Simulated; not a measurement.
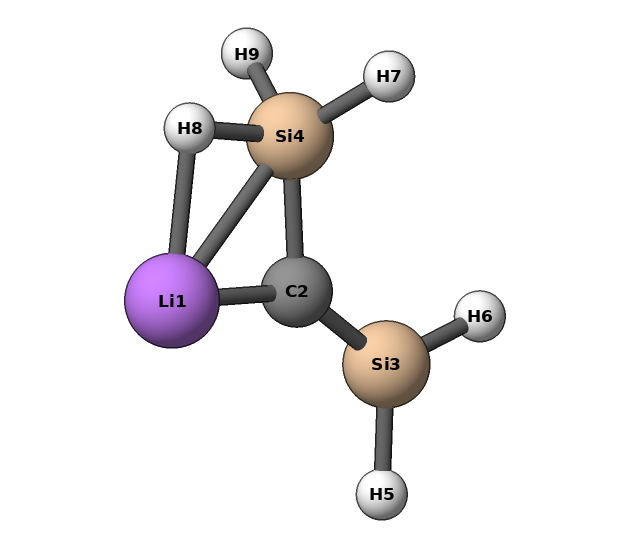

The questions are on Mulliken charges. The geometry was computed by an optimisation with PBE-D4/def2-SVP. No frequency run is at hand to confirm it as a minimum. Method: RKS PBE-D4/def2-SVP.

Give the Mulliken charges atom by atom.

| atom | value (e) |
| --- | --- |
| Li1 | 0.60 |
| C2 | −0.65 |
| Si3 | 0.21 |
| Si4 | 0.28 |
| H5 | −0.06 |
| H6 | −0.07 |
| H7 | −0.06 |
| H8 | −0.18 |
| H9 | −0.06 |

Mulliken values depend strongly on the basis set and can even reverse the polarity of a bond.

The run behind this (9 atoms in its input) took 16 s (wall time) on 2 threads of Intel Xeon at 2.6 GHz. The host was shared, so the time is rough. The program was a development build.
